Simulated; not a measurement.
# GeS₂: electron bands

A single layer of GeS₂ with a hexagonal cell, 2.8 Å from its lowest to its highest nuclei; a = 3.414 Å in the plane. The bands below were computed with PBE (a plane-wave cutoff of 420 eV and 6 × 6 × 1 k-points). Dots are the computed points. Zero is the top of the valence band.

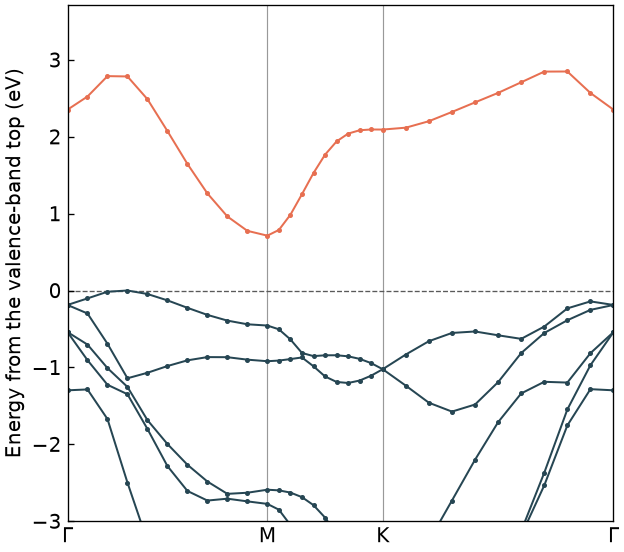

Along this path the valence-band top lies between Γ and M (about 30 % of the way from Γ) and the conduction-band bottom at M. That makes an indirect gap of 0.71 eV. Vertical transitions start at 1.17 eV, at M. Gaps from PBE tend to fall short of measured ones, often by a third or more. Spin–orbit coupling isn't included.

| point | highest filled (eV) | lowest empty (eV) | difference (eV) |
| --- | --- | --- | --- |
| Γ | −0.19 | 2.35 | 2.54 |
| M | −0.46 | 0.71 | 1.17 |
| K | −1.02 | 2.09 | 3.12 |

Measured cost: 1.1 s on 8 threads of Arm Neoverse V1, shared host (SCF and bands, PBE, GeS2, 3 atoms, k-mesh 6×6×1, cutoff 420 eV).
